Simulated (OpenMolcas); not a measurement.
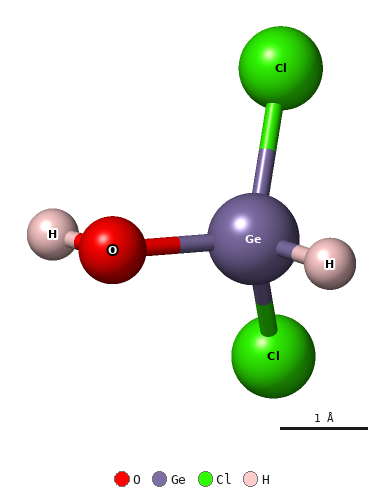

Figure 1. The structure as given in the input (ball-and-stick view, seen at a tilt). Sticks mark near contacts. Bond lengths as drawn: Cl–Ge 2.14 Å, Ge–H 1.37 Å, Ge–O 1.75 Å and H–O 0.96 Å.

## Run report: GeH₂Cl₂O, single-point calculation (part 1 of 4)

GeH₂Cl₂O, SMILES [OH][GeH]([Cl])[Cl], computed with CASPT2/ANO-RCC-VDZ, DKH2 (OpenMolcas 26.06).

A bond length was changed on purpose from its optimised value.

## Log
```
--- Start Module: gateway ---

                                              &GATEWAY

                       available to each process: 1.9 GB of memory, 1 thread

++    Symmetry information:
      ---------------------

                    Character Table for C1

                             E
                    a        1  x, y, xy, Rz, z, xz, Ry, yz, Rx, I
--

++    Basis set information:
      ----------------------

      Basis set label: O.ANO-RCC...3S2P.

      Electronic valence basis set:
      ------------------
      Associated Effective Charge   8.000000 au
      Associated Actual Charge      8.000000 au
      Nuclear Model: Point charge

      Shell  nPrim  nBasis  Cartesian Spherical Contaminant
         s      14       3        X
         p       9       2        X

      Basis set label: GE.ANO-RCC...5S4P1D.

      Electronic valence basis set:
      ------------------
      Associated Effective Charge  32.000000 au
      Associated Actual Charge     32.000000 au
      Nuclear Model: Point charge

      Shell  nPrim  nBasis  Cartesian Spherical Contaminant
         s      20       5        X
         p      17       4        X
         d      11       1                 X

      Basis set label: CL.ANO-RCC...4S3P.

      Electronic valence basis set:
      ------------------
      Associated Effective Charge  17.000000 au
      Associated Actual Charge     17.000000 au
      Nuclear Model: Point charge

      Shell  nPrim  nBasis  Cartesian Spherical Contaminant
         s      17       4        X
         p      12       3        X

      Basis set label: H.ANO-RCC...2S.

      Electronic valence basis set:
      ------------------
      Associated Effective Charge   1.000000 au
      Associated Actual Charge      1.000000 au
      Nuclear Model: Point charge

      Shell  nPrim  nBasis  Cartesian Spherical Contaminant
         s       8       2        X
--

++    Molecular structure info:
      -------------------------

                    ************************************************
                    **** Cartesian Coordinates / bohr, angstrom ****
                    ************************************************

     Center  Label                x              y              z                     x              y              z
        1      O1              -0.396595       2.506487      -0.896666             -0.209869       1.326376      -0.474495
        2      GE2             -0.215937      -0.214340       0.980021             -0.114269      -0.113424       0.518605
        3      CL3              3.589782      -1.563227       1.060902              1.899631      -0.827224       0.561405
        4      CL4             -2.459042      -3.146817      -0.657048             -1.301269      -1.665224      -0.347695
        5      H5               0.146512       2.243815      -2.610269              0.077531       1.187376      -1.381295
        6      H6              -1.046908       0.387205       3.355587             -0.554000       0.204900       1.775700

                    ***************************************
                    *    InterNuclear Distances / bohr    *
                    ***************************************

               1 O1            2 GE2           3 CL3           4 CL4           5 H5            6 H6
    1 O1       0.000000
    2 GE2      3.310211        0.000000
    3 CL3      6.023773        4.038507        0.000000
    4 CL4      6.022538        4.038680        6.484396        0.000000
    5 H5       1.816700        4.366244        6.310878        6.297849        0.000000
    6 H6       4.795406        2.587601        5.528893        5.530341        6.361029        0.000000

                    *******************************************
                    *    InterNuclear Distances / angstrom    *
                    *******************************************

               1 O1            2 GE2           3 CL3           4 CL4           5 H5            6 H6
    1 O1       0.000000
    2 GE2      1.751688        0.000000
    3 CL3      3.187644        2.137086        0.000000
    4 CL4      3.186990        2.137178        3.431394        0.000000
    5 H5       0.961356        2.310517        3.339573        3.332678        0.000000
    6 H6       2.537619        1.369300        2.925764        2.926531        3.366112        0.000000
--

            Nuclear Potential Energy            473.93125601 au

--- Stop Module: gateway /rc=_RC_ALL_IS_WELL_ ---

--- Start Module: seward ---

                                              &SEWARD

                       available to each process: 1.9 GB of memory, 1 thread

               SEWARD will generate:
                  Multipole Moment integrals up to order  2
                  Kinetic Energy integrals
                  Nuclear Attraction integrals (point charge)
                  One-Electron Hamiltonian integrals
                  Velocity integrals
                  Relativistic Douglas-Kroll-Hess integrals:
                    - Parametrization         : EXP
                    - DKH order of Hamiltonian: 2
                    - DKH order of Properties : 0
                         - multipole moment operators
                         - electric potential operators
                         - contact operators
                  Orbital angular momentum around (  0.1009  -0.8513   0.4508 )
                  Velocity quadrupole around (  0.1009  -0.8513   0.4508 )
                  Atomic mean-field integrals
                  Two-Electron Repulsion integrals

                   Integrals are discarded if absolute value <: 1.00E-14
                   Integral cutoff threshold is set to       <: 1.00E-16

            Nuclear Potential Energy            473.93125601 au

      Basis set specifications :
      Symmetry species         a
      Basis functions           61

--- Stop Module: seward /rc=_RC_ALL_IS_WELL_ ---
--- Module seward spent 6 seconds ---

--- Start Module: rasscf ---

                                              &RASSCF

                       available to each process: 1.9 GB of memory, 1 thread

      Header of the ONEINT file:
      --------------------------

      OrdInt status: non-squared

      Cartesian coordinates in angstrom:
      -----------------------------------------------------
      No.  Label        X            Y            Z
      -----------------------------------------------------
       1   O1        -0.20986900   1.32637600  -0.47449500
       2   GE2       -0.11426900  -0.11342400   0.51860500
       3   CL3        1.89963100  -0.82722400   0.56140500
       4   CL4       -1.30126900  -1.66522400  -0.34769500
       5   H5         0.07753100   1.18737600  -1.38129500
       6   H6        -0.55400000   0.20490000   1.77570000
      -----------------------------------------------------
      Nuclear repulsion energy =  473.93125601

++    Wave function specifications:
      -----------------------------

      Number of closed shell electrons          74
      Number of electrons in active shells       2
      Max number of holes in RAS1 space          0
      Max nr of electrons in RAS3 space          0
      Number of inactive orbitals               37
      Number of active orbitals                  2
      Number of secondary orbitals              22
      Spin quantum number                      0.0
      State symmetry                             1
--

++    Orbital specifications:
      -----------------------

      Symmetry species                           1
                                                 a
      Frozen orbitals                            0
      Inactive orbitals                         37
      Active orbitals                            2
      RAS1 orbitals                              0
      RAS2 orbitals                              2
      RAS3 orbitals                              0
      Secondary orbitals                        22
      Deleted orbitals                           0
      Number of basis functions                 61
--

++    CI expansion specifications:
      ----------------------------

      Number of CSFs                             3
      Number of spin combinations                3
      Number of determinants                     4
      Number of root(s) required                 1
      Root chosen for geometry opt.              1
      CI root used                               1

      highest root included in the CI            1
      max. size of the explicit Hamiltonian      3
--

++    Optimization specifications:
      ----------------------------

      RASSCF algorithm: Conventional
      Maximum number of macro iterations       200
      Maximum number of SX iterations          100
      Threshold for RASSCF energy            1.000E-08
      Threshold for max MO rotation          1.000E-01
      Threshold for max BLB element          1.000E-04
      Level shift parameter                  5.000E-01
      Make Quasi-Newton update
--

      The MO-coefficients are taken from the file:
      step2.RasOrb
      Title: RASSCF average (pseudo-natural) orbitals

      Total molecular charge    0.00

      ************************************************************************************************************************
      *                                            Wave function control section                                             *
      ************************************************************************************************************************

                                         RASSCF iterations: Energy and convergence statistics
                                         ----------------------------------------------------

          iter iter root      energy       change     param      element    value   shift minimum  type update hh:mm:ss
 Nr of preliminary CI iterations:   1
      Total energies have been shifted. Add                -3000.00 au
        1   1    7    1   -94.97627168    0.00E+00   8.55E-03   29  44 1  1.99E-02*  0.00   0.00    SX    NO    0:00:00
        2   1    7    1   -94.97860118   -2.33E-03*  2.27E-03   29  44 1  3.70E-03*  0.00   0.00    SX    NO    0:00:00
        3   1    6    1   -94.97869980   -9.86E-05*  1.22E-03   31  58 1 -1.02E-03*  0.00   0.00    SX    NO    0:00:00
        4   1    6    1   -94.97871010   -1.03E-05* -9.03E-04   26  61 1 -4.72E-04*  0.00   0.00    SX    NO    0:00:00
        5   1    6    1   -94.97871158   -1.48E-06* -8.14E-04   26  61 1  4.10E-04*  0.00   0.87    QN   YES    0:00:00
        6   1    5    1   -94.97871219   -6.07E-07* -6.28E-04   26  61 1  4.48E-05   0.00   1.22    QN   YES    0:00:00
        7   1    5    1   -94.97871230   -1.07E-07* -7.04E-04   31  41 1 -2.55E-05   0.00   1.49    QN   YES    0:00:00
        8   1    5    1   -94.97871236   -6.30E-08*  4.05E-04   26  61 1 -3.84E-05   0.00   1.31    QN   YES    0:00:00
        9   1    4    1   -94.97871238   -1.78E-08* -1.63E-04   26  61 1 -1.42E-05   0.00   1.32    QN   YES    0:00:00
       10   1    4    1   -94.97871238   -3.38E-09  -5.77E-05   28  39 1  4.07E-06   0.00   1.22    QN   YES    0:00:00
      Convergence after 10 iterations
       11   1    4    1   -94.97871238   -6.90E-10  -5.77E-05   26  61 1  2.42E-06   0.00   1.22    QN   YES    0:00:00

      ************************************************************************************************************************
                                                      Wave function printout:
                       occupation of active orbitals, and spin coupling of open shells (u,d: Spin up or down)
      ************************************************************************************************************************

      Note: transformation to natural orbitals
      has been made, which may change the order of the CSFs.

      printout of CI-coefficients larger than  0.05 for root  1
      energy=   -3094.978712
      conf/sym  11     Coeff  Weight
             1  20   0.99486 0.98974
             3  02  -0.10129 0.01026

      Natural orbitals and occupation numbers for root  1
      sym 1:   1.979480   0.020520

      ************************************************************************************************************************
      *                                                    Final results                                                     *
      ************************************************************************************************************************

++    Final optimization conditions:
      ------------------------------

      Average CI energy                           -3094.97871238
      RASSCF energy for state  1                  -3094.97871238
      Super-CI energy                                -0.00000000
      RASSCF energy change                           -0.00000000
      Max change in MO coefficients               7.498E-05
      Max non-diagonal density matrix element    -5.766E-05
      Maximum BLB matrix element                  2.418E-06
      (orbital pair  26,  61 in symmetry   1)
      Norm of electronic gradient            1.001E-05
--

      Final state energy(ies):
      ------------------------

::    RASSCF root number  1 Total energy:  -3094.97871238

++    Molecular orbitals:
      -------------------

      Pseudonatural active orbitals and approximate occupation numbers

      Molecular orbitals for symmetry species 1: a

      Orbital                 1         2         3         4         5         6         7         8         9        10
      Energy          -410.9029 -105.2298 -105.2217  -53.5511  -46.6484  -46.6478  -46.6470  -20.6130  -10.6555  -10.6474
      Occ. No.           2.0000    2.0000    2.0000    2.0000    2.0000    2.0000    2.0000    2.0000    2.0000    2.0000
```

Timing: the OpenMolcas run behind this (6 atoms in its input) took 8.7 s of wall time on one thread of Intel Xeon Platinum 8375C (Ice Lake). The command was `pymolcas step6.input > step6.log`. The host was shared with other jobs.
